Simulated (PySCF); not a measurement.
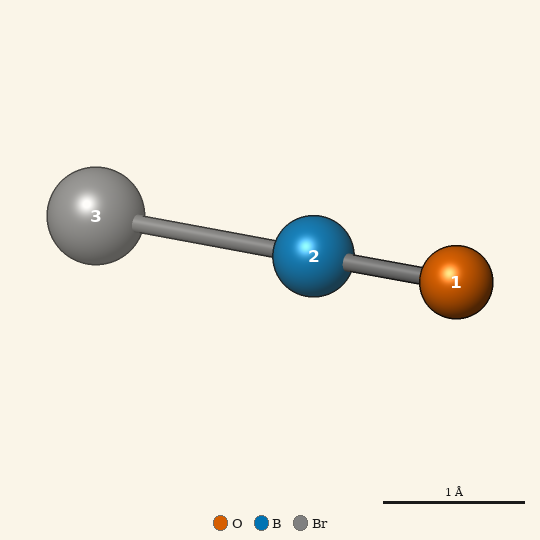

Orthographic view. Distant atoms are faded towards the background colour. The geometry was computed by an optimisation with PBE0-D3(BJ)/def2-TZVP. No frequency run is at hand to confirm it as a minimum.

Write a Z-matrix (Å, degrees) in the order of the atom numbers, with these reference atoms: 2 to 1; 3 to 2, 1.

```
O  
B    1   1.203
Br   2   1.835   1   179.8
```

The PBE0-D3(BJ)/def2-TZVP geometry optimisation behind this (3 atoms in its input) took 6.3 s on one thread of AMD EPYC 9R45, with a peak memory of 0.42 GiB. The host was shared with other jobs.
